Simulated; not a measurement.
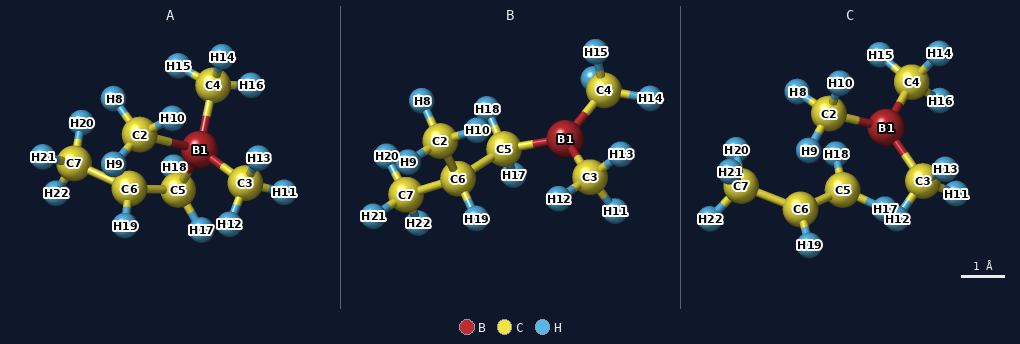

Three geometries of C6H15B: a saddle point and the two relaxed ends that it joins, in shuffled order. The picture is a ball-and-stick view, seen at a tilt. Sticks join atoms that are closer than about 1.2 times the sum of their covalent radii (a little more with hydrogen).

Stationary points at PBE0-D4/def2-TZVP, single-point energies with CCSD(T)/CBS, CCSD(T), RPA@PBE, wB97X-V, PBE0-D4, BHLYP-D4 (def2-TZVPP where no basis is named). The energies are electronic, without zero-point or thermal terms, and both ends are the relaxed geometries reached downhill from the saddle, with any fragments still in contact. CCSD(T)/CBS stands for a frozen-core estimate: MP2 correlation extrapolated from def2-TZVPP and def2-QZVPP, CCSD(T) minus MP2 from the smaller set.

**Identify the saddle point and describe the reaction.**

Frame A is the saddle point. Counted by bonded pieces, C holds C₃H₆ + C₃H₉B and B holds C₆H₁₅B. From C over the saddle to B, bonds form: B1–C5 (3.12 → 1.65 → 1.57 Å), C2–C6 (3.46 → 2.02 → 1.52 Å). A bond breaks: B1–C2 (1.57 → 1.87 → 3.23 Å). The saddle has one imaginary mode, 489i cm⁻¹. With CCSD(T)/CBS the barrier is 26.4 kcal/mol from C and 46.2 kcal/mol from B, and B lies 19.7 kcal/mol below C.

| level | barrier from C (kcal/mol) | barrier from B (kcal/mol) | B less C (kcal/mol) |
| --- | --- | --- | --- |
| CCSD(T)/CBS | 26.4 | 46.2 | −19.7 |
| CCSD(T) | 26.0 | 45.6 | −19.6 |
| RPA@PBE | 25.3 | 44.6 | −19.3 |
| wB97X-V | 26.2 | 48.2 | −22.0 |
| PBE0-D4 | 21.9 | 44.3 | −22.3 |
| BHLYP-D4 | 34.1 | 53.1 | −18.9 |

Against CCSD(T)/CBS, wB97X-V comes closest on the barrier from C (−0.2 kcal/mol) and BHLYP-D4 misses most (+7.7 kcal/mol).

Limits of the set-up: the start holds two separate molecules, 2.6 Å apart at their closest, whose relative position is a soft coordinate.

Time and hardware: 17 of the runs behind this (inputs of 22 atoms) took 2.9 s to 4.8 min of wall time each (median 7 s), on one NVIDIA H100 GPU, with 4 threads of AMD EPYC 7R13. Of these: BHLYP-D4/def2-TZVPP (3 runs), 4.5 to 6 s each; PBE0-D4/def2-TZVPP (3 runs), 2.9 to 7 s each; wB97X-V/def2-TZVPP (3 runs), 5.5 to 9.5 s each; CCSD(T)/def2-TZVPP (3 runs), 18 to 37 s each; PBE0-D4/def2-TZVP vibrational analysis (2 runs), 4.4 to 4.8 min each. The times give a sense of scale, and aren't a controlled comparison. The hosts and some GPUs were shared with other jobs. The program was a development build.
